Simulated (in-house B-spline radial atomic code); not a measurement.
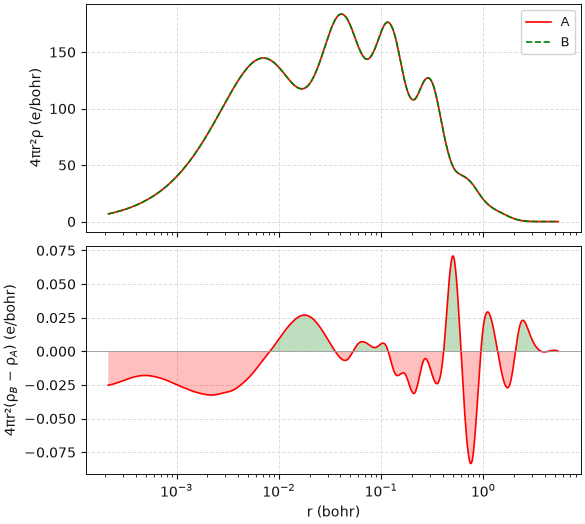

The neptunium ion Np⁸⁺ in [Xe] 4f14 5d10 5f1 6s2 6p4 (high spin) was computed by two methods: B3LYP; wB97X. Both runs are scalar-relativistic, spin-polarised and spherical. Computed with an in-house B-spline radial code.

The plot shows both radial densities and the radial density of run B less that of run A; on the logarithmic r axis, areas aren't charges.

A is wB97X and B is B3LYP.

Q: Where does the charge move between the methods?

Answer: B holds 0.035 electrons more than A where the difference is positive (most at r = 0.50 bohr) and as many fewer where it is negative (most at r = 0.75 bohr), out of 85 electrons.

Of two timed runs behind this, the shorter took 0.56 s of wall time and the longer 3.3 s, on one thread (processor not recorded).
